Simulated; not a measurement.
**Geometry relaxation, with input and output: AlHClF₃**

- system: AlHClF₃
- method: RHF/def2-SVP

The input holds or restrains some coordinates. It belongs to a series of runs on one base structure; here: pulled along the bonds that form and break, towards end B. Figures and captions count atoms from 1; the log counts them from 0 in places.

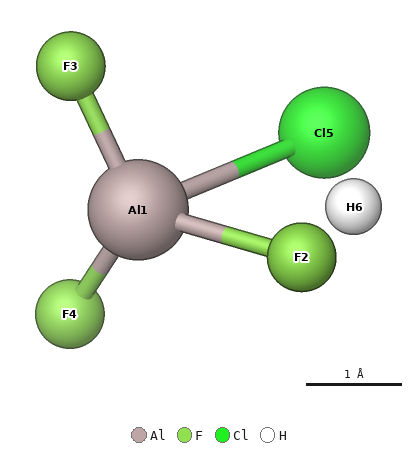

Figure 1. The starting structure (ball-and-stick view, seen at a tilt; atoms are numbered from 1 in the order of the input). Sticks mark near contacts. Bond lengths as drawn: Al–Cl 2.53 Å and Al–F 1.69 to 2.04 Å.

### Input file
```yaml
crystal:
  periodic: [false, false, false]
  atoms:
    - { symbol: Al, position_ang: [0.0, 0.0, 0.0] }
    - { symbol: F, position_ang: [0.0, 0.0, 2.04] }
    - { symbol: F, position_ang: [1.4635, 0.0, -0.845] }
    - { symbol: F, position_ang: [-1.4635, 0.0, -0.845] }
    - { symbol: Cl, position_ang: [0.1058, -2.3986, 0.7978] }
    - { symbol: H, position_ang: [0.053, -1.2022, 1.9224] }
basis:
  gaussian: { orbitals: def2-SVP }
hamiltonian:
  xc: hf
relax:
  f_tol: 0.15
  max_steps: 25
  restrain:
    - { distance: [0, 4], at: 2.23, k: 30.0 }
    - { distance: [5, 1], at: 0.92, k: 30.0 }
    - { distance: [0, 1], at: 2.89, k: 30.0 }
    - { distance: [5, 4], at: 2.57, k: 30.0 }
```

Machine: 1 thread of Intel Xeon (Granite Rapids), 32 GiB of memory available, shared host.

Launch command:
```bash
dft run input.yaml --threads 1 --pin off --max-ram 2048MiB --backend cpu --events-out ev --progress --plain --runs-dir out
```

### Log
```
The last accepted step is kept in [file] (removed where the run ends without a failure and the disk answers)
Engine: dft, x86_64-unknown-linux-gnu
Functional definition: HF
  exchange = exact_x
  correlation = 0
809 factors; integrals over basis functions are off by at most 4.0e-4 eV
mean field evaluation 1: about -27208.7604 eV, gradient 4.3e1 eV
mean field evaluation 2: about -27208.7933 eV, gradient 4.3e1 eV
mean field evaluation 4: about -27212.1277 eV, gradient 1.8e0 eV
mean field evaluation 8: about -27212.1510 eV, gradient 1.5e-1 eV
mean field -27212.15114624 eV, -1000.0281095658 hartree, gradient 5.3e-5 eV, S^2 0.000000; 0 other end points of the search recorded, 0 dependent functions left out
the calculation of the forces begins
reference -27212.15114624 eV, -1000.0281095658 hartree; 29, 29 occupied and 54, 54 virtual orbitals, 809 factors
relax step   1: F+E_penalty+E_count = -27212.15114624 eV  Δ(F+E_penalty+E_count) = +0.000e0 eV  max|allowed force component| = 3.021e0 eV/Å  E_restraint = 26.33599328 eV  max|allowed force component, restraints' pulls added| = 2.943e1 eV/Å  Δτ_max = 0.0000 Å  (36 SCF iters, accepted)
  distance Al 0 - Cl 4 = 2.5300 Å
  distance H 5 - F 1 = 1.2091 Å
  distance Al 0 - F 1 = 2.0400 Å
  distance H 5 - Cl 4 = 1.6428 Å
these checks for a lower state are left out or cut short: starts, cluster_reference, orbital_swaps, neighbouring_geometries, increment
809 factors; integrals over basis functions are off by at most 4.4e-4 eV
mean field evaluation 16: about -27212.3529 eV, gradient 6.7e-1 eV
mean field -27212.35370208 eV, -1000.0355533558 hartree, gradient 7.9e-5 eV, S^2 0.000000; 0 other end points of the search recorded, 0 dependent functions left out
the calculation of the forces begins
reference -27212.35370208 eV, -1000.0355533558 hartree; 29, 29 occupied and 54, 54 virtual orbitals, 809 factors
relax step   2: F+E_penalty+E_count = -27212.35370208 eV  Δ(F+E_penalty+E_count) = -2.026e-1 eV  max|allowed force component| = 3.599e0 eV/Å  E_restraint = 11.48729354 eV  max|allowed force component, restraints' pulls added| = 1.982e1 eV/Å  Δτ_max = 0.1949 Å  (40 SCF iters, accepted)
  distance Al 0 - Cl 4 = 2.4395 Å
  distance H 5 - F 1 = 1.0582 Å
  distance Al 0 - F 1 = 2.3012 Å
  distance H 5 - Cl 4 = 1.9732 Å
these checks for a lower state are left out or cut short: starts, cluster_reference, orbital_swaps, neighbouring_geometries, increment
809 factors; integrals over basis functions are off by at most 5.1e-4 eV
mean field -27212.91992464 eV, -1000.0563616509 hartree, gradient 5.0e-5 eV, S^2 0.000000; 0 other end points of the search recorded, 0 dependent functions left out
the calculation of the forces begins
reference -27212.91992464 eV, -1000.0563616509 hartree; 29, 29 occupied and 54, 54 virtual orbitals, 809 factors
relax step   3: F+E_penalty+E_count = -27212.91992464 eV  Δ(F+E_penalty+E_count) = -5.662e-1 eV  max|allowed force component| = 3.784e0 eV/Å  E_restraint = 3.11437783 eV  max|allowed force component, restraints' pulls added| = 9.168e0 eV/Å  Δτ_max = 0.1948 Å  (32 SCF iters, accepted)
  distance Al 0 - Cl 4 = 2.3320 Å
  distance H 5 - F 1 = 0.8908 Å
  distance Al 0 - F 1 = 2.5593 Å
  distance H 5 - Cl 4 = 2.2750 Å
these checks for a lower state are left out or cut short: starts, cluster_reference, orbital_swaps, neighbouring_geometries, increment
809 factors; integrals over basis functions are off by at most 6.4e-4 eV
mean field evaluation 32: about -27213.3489 eV, gradient 4.8e-3 eV
mean field -27213.34887133 eV, -1000.0721251512 hartree, gradient 5.9e-5 eV, S^2 0.000000; 0 other end points of the search recorded, 0 dependent functions left out
the calculation of the forces begins
reference -27213.34887133 eV, -1000.0721251512 hartree; 29, 29 occupied and 54, 54 virtual orbitals, 809 factors
relax step   4: F+E_penalty+E_count = -27213.34887133 eV  Δ(F+E_penalty+E_count) = -4.289e-1 eV  max|allowed force component| = 2.200e0 eV/Å  E_restraint = 0.21294226 eV  max|allowed force component, restraints' pulls added| = 2.598e0 eV/Å  Δτ_max = 0.1944 Å  (31 SCF iters, accepted)
  distance Al 0 - Cl 4 = 2.2118 Å
  distance H 5 - F 1 = 0.9003 Å
  distance Al 0 - F 1 = 2.8032 Å
  distance H 5 - Cl 4 = 2.4929 Å
these checks for a lower state are left out or cut short: starts, cluster_reference, orbital_swaps, neighbouring_geometries, increment
810 factors; integrals over basis functions are off by at most 5.7e-4 eV
mean field -27213.47922669 eV, -1000.0769156221 hartree, gradient 5.1e-5 eV, S^2 0.000000; 0 other end points of the search recorded, 0 dependent functions left out
the calculation of the forces begins
reference -27213.47922669 eV, -1000.0769156221 hartree; 29, 29 occupied and 54, 54 virtual orbitals, 810 factors
relax step   5: F+E_penalty+E_count = -27213.47922669 eV  Δ(F+E_penalty+E_count) = -1.304e-1 eV  max|allowed force component| = 2.416e0 eV/Å  E_restraint = 0.04091890 eV  max|allowed force component, restraints' pulls added| = 3.192e0 eV/Å  Δτ_max = 0.1945 Å  (32 SCF iters, accepted)
  distance Al 0 - Cl 4 = 2.1864 Å
  distance H 5 - F 1 = 0.9474 Å
  distance Al 0 - F 1 = 2.8835 Å
  distance H 5 - Cl 4 = 2.5758 Å
these checks for a lower state are left out or cut short: starts, cluster_reference, orbital_swaps, neighbouring_geometries, increment
810 factors; integrals over basis functions are off by at most 5.9e-4 eV
mean field -27213.52023677 eV, -1000.0784227147 hartree, gradient 6.0e-5 eV, S^2 0.000000; 0 other end points of the search recorded, 0 dependent functions left out
the calculation of the forces begins
reference -27213.52023677 eV, -1000.0784227147 hartree; 29, 29 occupied and 54, 54 virtual orbitals, 810 factors
relax step   6: F+E_penalty+E_count = -27213.52023677 eV  Δ(F+E_penalty+E_count) = -4.101e-2 eV  max|allowed force component| = 1.266e0 eV/Å  E_restraint = 0.04319763 eV  max|allowed force component, restraints' pulls added| = 6.065e-1 eV/Å  Δτ_max = 0.1916 Å  (32 SCF iters, accepted)
  distance Al 0 - Cl 4 = 2.1781 Å
  distance H 5 - F 1 = 0.9166 Å
  distance Al 0 - F 1 = 2.8894 Å
  distance H 5 - Cl 4 = 2.5832 Å
these checks for a lower state are left out or cut short: starts, cluster_reference, orbital_swaps, neighbouring_geometries, increment
810 factors; integrals over basis functions are off by at most 5.6e-4 eV
mean field -27213.58848604 eV, -1000.0809308293 hartree, gradient 6.5e-5 eV, S^2 0.000000; 0 other end points of the search recorded, 0 dependent functions left out
the calculation of the forces begins
reference -27213.58848604 eV, -1000.0809308293 hartree; 29, 29 occupied and 54, 54 virtual orbitals, 810 factors
relax step   7: F+E_penalty+E_count = -27213.58848604 eV  Δ(F+E_penalty+E_count) = -6.825e-2 eV  max|allowed force component| = 1.249e0 eV/Å  E_restraint = 0.04034764 eV  max|allowed force component, restraints' pulls added| = 1.517e-1 eV/Å  Δτ_max = 0.1178 Å  (32 SCF iters, accepted)
  distance Al 0 - Cl 4 = 2.1804 Å
  distance H 5 - F 1 = 0.9120 Å
  distance Al 0 - F 1 = 2.8773 Å
  distance H 5 - Cl 4 = 2.5719 Å
these checks for a lower state are left out or cut short: starts, cluster_reference, orbital_swaps, neighbouring_geometries, increment
810 factors; integrals over basis functions are off by at most 5.6e-4 eV
mean field -27213.58861388 eV, -1000.0809355271 hartree, gradient 6.9e-5 eV, S^2 0.000000; 0 other end points of the search recorded, 0 dependent functions left out
the calculation of the forces begins
reference -27213.58861388 eV, -1000.0809355271 hartree; 29, 29 occupied and 54, 54 virtual orbitals, 810 factors
relax step   8: F+E_penalty+E_count = -27213.58861388 eV  Δ(F+E_penalty+E_count) = -1.278e-4 eV  max|allowed force component| = 1.242e0 eV/Å  E_restraint = 0.03716239 eV  max|allowed force component, restraints' pulls added| = 5.843e-2 eV/Å  Δτ_max = 0.0319 Å  (32 SCF iters, accepted)
  distance Al 0 - Cl 4 = 2.1826 Å
  distance H 5 - F 1 = 0.9119 Å
  distance Al 0 - F 1 = 2.8775 Å
  distance H 5 - Cl 4 = 2.5735 Å
810 factors; integrals over basis functions are off by at most 5.6e-4 eV
mean field evaluation 64: about -27213.5886 eV, gradient 6.9e-5 eV
```

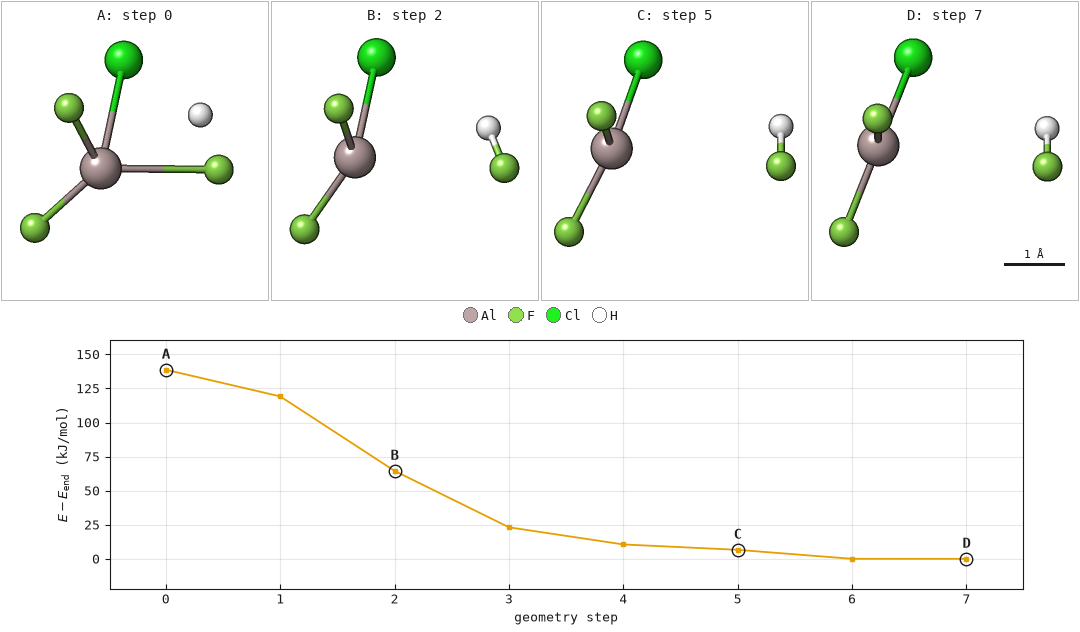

Figure 2. Frames of the restrained relaxation (ball-and-stick view, seen at an oblique angle) above the curves, on which the letters mark them (the first geometry is step 0 here and step 1 in the log).

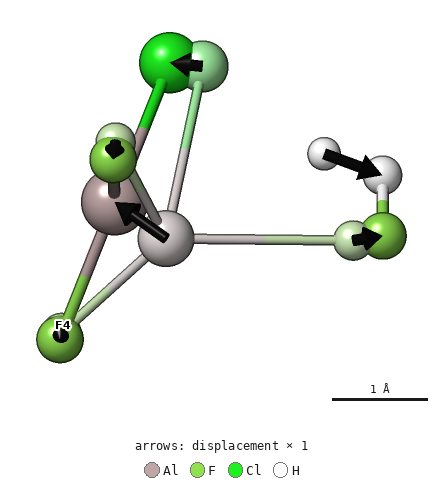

Figure 3. Start (faint) and end (solid) with the displacements as black arrows, at true length (ball-and-stick view, seen at an oblique angle). The two geometries are laid on each other by the best rigid fit. Al1 moves most after the best rigid fit: 0.69 Å. Largest moves by element: Al 0.69 Å, H 0.66 Å, Cl 0.35 Å, F 0.33 Å. Distances before and after: Al1–F2 2.040 → 2.878 Å, Al1–Cl5 2.530 → 2.183 Å, F2–H6 1.209 → 0.912 Å, Al1–F3 1.690 → 1.630 Å. New bonds form: F2–H6 (1.21 → 0.91 Å). Bonds break: Al1–F2 (2.04 → 2.88 Å). Among the angles that change: F3–Al1–Cl5 97.0° → 118.9°, F4–Al1–Cl5 101.2° → 119.1°. After 7 geometry steps the energy has fallen by 138.7 kJ/mol. Largest force component: 3 eV/Å at the start, 1.2 eV/Å at the end. (Atoms are counted from 1 in the order of the input.)

```
mean field -27213.58861388 eV, -1000.0809355271 hartree, gradient 6.9e-5 eV, S^2 0.000000; 1 other end points of the search recorded, 0 dependent functions left out
the calculation of the forces begins
reference -27213.58861388 eV, -1000.0809355271 hartree; 29, 29 occupied and 54, 54 virtual orbitals, 810 factors
Total energy: -27213.58861388 eV, -1000.0809355271 hartree
Atom 0 at     0.020921    -0.510497    -0.477664 Å, force     0.071609    -1.241521     1.045236 eV/Å
Atom 1 at     0.039245    -0.022300     2.358080 Å, force    -0.033749    -0.312739    -0.336887 eV/Å
Atom 2 at     1.425305     0.197939    -0.903305 Å, force     0.011598     0.015950    -0.018440 eV/Å
Atom 3 at    -1.417358     0.128635    -0.898761 Å, force    -0.027151     0.014402    -0.009080 eV/Å
Atom 4 at     0.074214    -2.475274     0.471398 Å, force    -0.048615     1.211847    -0.701189 eV/Å
Atom 5 at     0.016473    -0.919303     2.520451 Å, force     0.026309     0.312062     0.020360 eV/Å
Dipole moment:    -0.013841    -0.265418     0.148774 e Å
```

### Trajectory as extended XYZ (Å, eV, eV/Å), 8 frames, from step=1 to step=8
```
6
Properties=species:S:1:pos:R:3:forces:R:3 step=1 energy=-27212.15115
Al    0.0000    0.0000    0.0000    0.1120  -3.0210   0.1690
F     0.0000    0.0000    2.0400    0.0522  -0.9957  -2.7473
F     1.4635    0.0000   -0.8450   -1.5277   0.8796   1.2111
F    -1.4635    0.0000   -0.8450    1.5330   0.7686   1.2762
Cl    0.1058   -2.3986    0.7978   -0.1504   1.8155   0.6712
H     0.0530   -1.2022    1.9224   -0.0191   0.5530  -0.5802
6
Properties=species:S:1:pos:R:3:forces:R:3 step=2 energy=-27212.35370
Al    0.0030   -0.1207   -0.1078    0.0916  -3.5989   0.2100
F     0.0005   -0.0084    2.1906    0.1549  -3.4542  -2.2795
F     1.4721    0.0125   -0.8555   -0.7268   0.8940   0.6542
F    -1.4700    0.0109   -0.8535    0.8012   0.7527   0.7626
Cl    0.1066   -2.4388    0.6448   -0.1858   2.2389  -0.0254
H     0.0466   -1.0564    2.0515   -0.1351   3.1675   0.6781
6
Properties=species:S:1:pos:R:3:forces:R:3 step=3 energy=-27212.91992
Al    0.0062   -0.2453   -0.2340    0.0088  -3.7840   0.6025
F     0.0021   -0.0367    2.3168   -0.0820   1.8789  -0.8467
F     1.4759    0.0278   -0.8575    0.2374   0.9715   0.0601
F    -1.4717    0.0236   -0.8533   -0.0618   0.7889   0.2095
Cl    0.1054   -2.4530    0.5105   -0.1964   2.1996  -0.2910
H     0.0408   -0.9172    2.1877    0.0940  -2.0548   0.2657
6
Properties=species:S:1:pos:R:3:forces:R:3 step=4 energy=-27213.34887
Al    0.0079   -0.3964   -0.3563    0.1820  -2.2001   0.1644
F     0.0004    0.0158    2.4165   -0.0257   0.5310  -0.7278
F     1.4965    0.0711   -0.8621   -0.5063   0.4812   0.1932
F    -1.4868    0.0585   -0.8527    0.4764   0.3636   0.2392
Cl    0.1010   -2.4713    0.4040   -0.1653   1.6099  -0.2094
H     0.0398   -0.8785    2.3207    0.0389  -0.7855   0.3403
6
Properties=species:S:1:pos:R:3:forces:R:3 step=5 energy=-27213.47923
Al    0.0186   -0.5178   -0.5078   -0.1358  -2.0248   1.7777
F     0.0008    0.0353    2.3221    0.1126  -2.4163  -0.1092
F     1.4385    0.1569   -0.8164    0.8550   0.5557  -0.4274
F    -1.4278    0.1219   -0.8003   -0.6443   0.3727  -0.3528
Cl    0.0863   -2.4945    0.4241   -0.0817   1.1936  -0.6804
H     0.0425   -0.9026    2.4486   -0.1058   2.3191  -0.2079
6
Properties=species:S:1:pos:R:3:forces:R:3 step=6 energy=-27213.52024
Al    0.0217   -0.4381   -0.4341    0.0578  -1.2657   0.0569
F     0.0169   -0.0526    2.4294    0.0003  -0.5097  -0.2832
F     1.4486    0.1578   -1.0078   -0.5896   0.0022   0.3999
F    -1.4358    0.1057   -0.9808    0.5831   0.0084   0.3929
Cl    0.0797   -2.4195    0.4684   -0.0500   1.1900  -0.4878
H     0.0277   -0.9540    2.5951   -0.0015   0.5747  -0.0787
6
Properties=species:S:1:pos:R:3:forces:R:3 step=7 energy=-27213.58849
Al    0.0229   -0.5229   -0.4647    0.0040  -1.1623   0.9477
F     0.0128   -0.0159    2.3675    0.0177  -0.3598  -0.3864
F     1.4093    0.2054   -0.9074    0.1517  -0.0175   0.0179
F    -1.3974    0.1406   -0.9034   -0.1360  -0.0261   0.0184
Cl    0.0663   -2.4912    0.4723   -0.0214   1.2487  -0.6652
H     0.0448   -0.9168    2.5059   -0.0159   0.3170   0.0676
6
Properties=species:S:1:pos:R:3:forces:R:3 step=8 energy=-27213.58861
Al    0.0209   -0.5105   -0.4777    0.0716  -1.2415   1.0452
F     0.0392   -0.0223    2.3581   -0.0337  -0.3127  -0.3369
F     1.4253    0.1979   -0.9033    0.0116   0.0159  -0.0184
F    -1.4174    0.1286   -0.8988   -0.0272   0.0144  -0.0091
Cl    0.0742   -2.4753    0.4714   -0.0486   1.2118  -0.7012
H     0.0165   -0.9193    2.5205    0.0263   0.3121   0.0204
```

### Summary

```csv
quantity,value
outcome,converged under the restraints of the input
total energy,−27213.5886 eV
mean-field energy,−27213.5886 eV
"largest force (length of the vector) at the end, held atoms and coordinates included",1.625 eV/Å
wall time,7.1 s
peak memory,0.17 GiB
```
